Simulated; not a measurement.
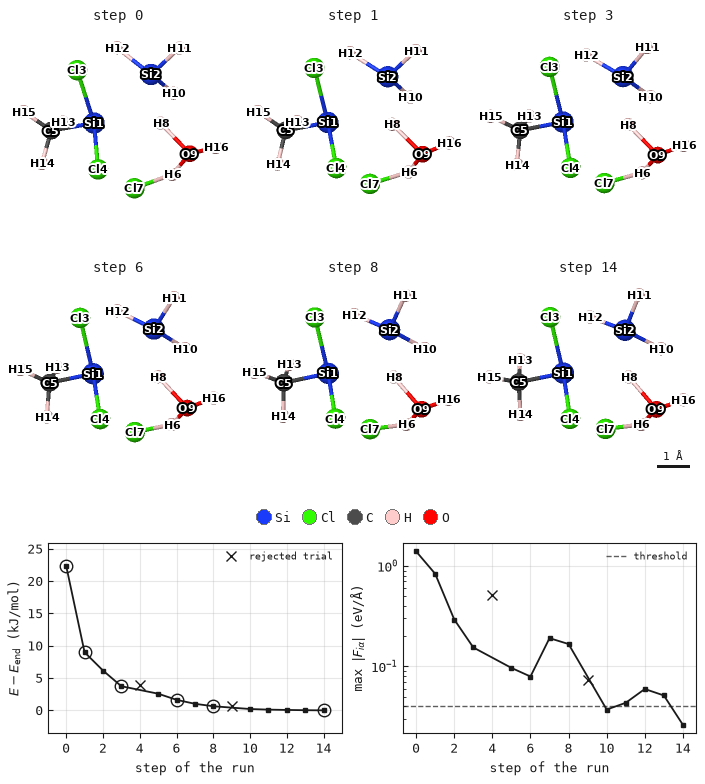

Frames of a constrained relaxation of CH9Cl3OSi2, marked on the history of the run. A ball-and-stick model, seen at a tilt.

The reaction that was planned forms Si1–Cl7, H6–O9, Si2–H8 and breaks Si1–Si2, H6–Cl7, H8–O9 (atoms numbered from 1 in input order).

Computed with RKS PBE0-D4/def2-SVP. (held fixed: the distance between atoms 1 (Si) and 7 (Cl), the distance between atoms 6 (H) and 9 (O), the distance between atoms 2 (Si) and 8 (H), the distance between atoms 1 (Si) and 2 (Si), the distance between atoms 6 (H) and 7 (Cl), the distance between atoms 8 (H) and 9 (O), counting from 1; force threshold 0.04 eV/Å; at most 150 steps)

What happens along the run?

Answer. The atom that moves furthest after the best rigid fit is H12 (0.70 Å). Largest moves by element: H 0.70 Å, Cl 0.48 Å, Si 0.18 Å, O 0.16 Å, C 0.13 Å. Some distances before and after: Si2–Cl7 3.672 → 3.268 Å, Si1–C5 1.900 → 1.851 Å, Si1–H8 2.119 → 2.076 Å, Si1–Cl4 2.008 → 2.045 Å. Among the angles between lasting bonds that change: Si1–C5–H15 112.0° → 107.7°, H11–Si2–H12 107.8° → 111.0°, H14–C5–H15 108.5° → 111.6°. Among other motions, groups turn about Si1–C5 by about 30°. Over 12 accepted moves (14 points after the start) the energy falls by 22.4 kJ/mol. The largest force component left free by the constraints goes from 1.4 to 0.026 eV/Å. The line search rejected the trial steps at points 4, 9 of the run, counted from 0. The run took about 40 s of wall time on a shared GPU. From step 0 to 1: Cl and H atoms move most (0.19 Å), energy −13.4 kJ/mol. From step 1 to 3: H15 moves most (0.22 Å), energy −5.26 kJ/mol. From step 3 to 6: H10 moves most (0.18 Å), energy −2.10 kJ/mol. From step 6 to 8: H12 moves most (0.20 Å), energy −1.00 kJ/mol. From step 8 to 14: H13 moves most (0.21 Å), energy −0.64 kJ/mol.

Hardware: one NVIDIA H100 GPU, with 4 threads of AMD EPYC 7R13. The host and GPU were shared, and the program was a development build.
